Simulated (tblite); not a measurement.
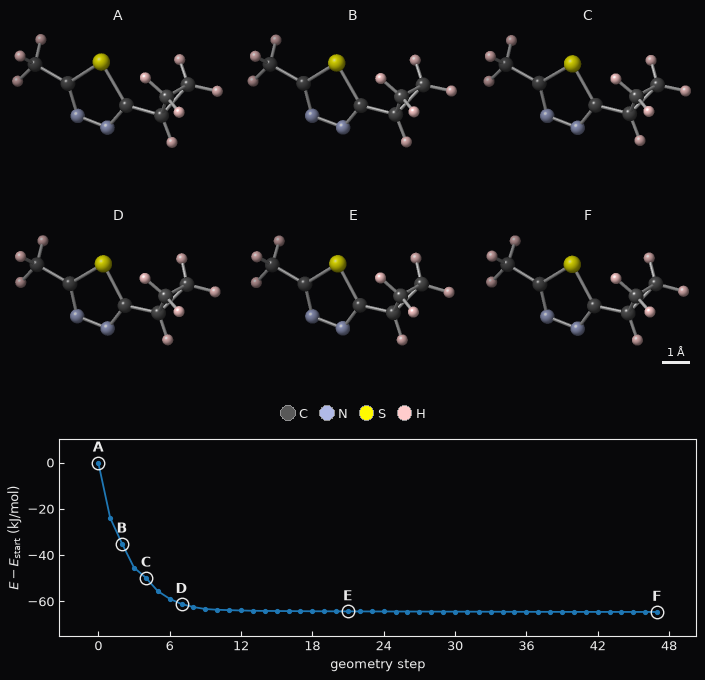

Frames of a relaxation of C6H8N2S, marked on the history of the run. The picture is a ball-and-stick view, seen at a tilt.

Theory: tblite 0.8.0, GFN2-xTB geometry optimisation, gas phase. 

### Describe the path.

The energy falls by 64.5 kJ/mol in 47 geometry steps. The largest move after the best rigid fit is that of an H atom, 0.23 Å. Largest moves by element: H 0.23 Å, C 0.15 Å, S 0.10 Å, N 0.04 Å. Among the contacts that change: C–S 1.880 → 1.763 Å, C–S 1.821 → 1.762 Å, C–C 1.504 → 1.455 Å, C–H 1.125 → 1.079 Å. Bond angles that change, for instance: C–C–C 111.7° → 120.0°, C–C–H 118.8° → 112.1°, C–C–S 129.7° → 123.0°. The run took 0.26 s on 1 thread of Arm Neoverse V2 (shared host). From step 0 to 2: a C atom moves most (0.05 Å), energy −35.0 kJ/mol. From step 2 to 4: an H atom moves most (0.07 Å), energy −14.7 kJ/mol. From step 4 to 7: an H atom moves most (0.09 Å), energy −11.4 kJ/mol. From step 7 to 21: an H atom moves most (0.06 Å), energy −3.17 kJ/mol. From step 21 to 47: an H atom moves most (0.06 Å), energy −0.24 kJ/mol.

```json
{"step": "0", "E − E(0), kJ/mol": "0.00"}
{"step": "1", "E − E(0), kJ/mol": "-23.90"}
{"step": "2", "E − E(0), kJ/mol": "-35.02"}
{"step": "3", "E − E(0), kJ/mol": "-45.34"}
{"step": "4", "E − E(0), kJ/mol": "-49.76"}
{"step": "5", "E − E(0), kJ/mol": "-55.51"}
{"step": "6", "E − E(0), kJ/mol": "-58.84"}
{"step": "7", "E − E(0), kJ/mol": "-61.13"}
{"step": "8", "E − E(0), kJ/mol": "-62.42"}
{"step": "9", "E − E(0), kJ/mol": "-63.28"}
{"step": "10", "E − E(0), kJ/mol": "-63.60"}
{"step": "12", "E − E(0), kJ/mol": "-63.91"}
{"step": "14", "E − E(0), kJ/mol": "-64.10"}
{"step": "16", "E − E(0), kJ/mol": "-64.18"}
{"step": "18", "E − E(0), kJ/mol": "-64.24"}
{"step": "20", "E − E(0), kJ/mol": "-64.28"}
{"step": "22", "E − E(0), kJ/mol": "-64.32"}
{"step": "24", "E − E(0), kJ/mol": "-64.34"}
{"step": "26", "E − E(0), kJ/mol": "-64.36"}
{"step": "28", "E − E(0), kJ/mol": "-64.39"}
{"step": "29", "E − E(0), kJ/mol": "-64.40"}
{"step": "31", "E − E(0), kJ/mol": "-64.42"}
{"step": "33", "E − E(0), kJ/mol": "-64.44"}
{"step": "35", "E − E(0), kJ/mol": "-64.47"}
{"step": "37", "E − E(0), kJ/mol": "-64.49"}
{"step": "39", "E − E(0), kJ/mol": "-64.51"}
{"step": "41", "E − E(0), kJ/mol": "-64.52"}
{"step": "43", "E − E(0), kJ/mol": "-64.53"}
{"step": "45", "E − E(0), kJ/mol": "-64.54"}
{"step": "47", "E − E(0), kJ/mol": "-64.54"}
```
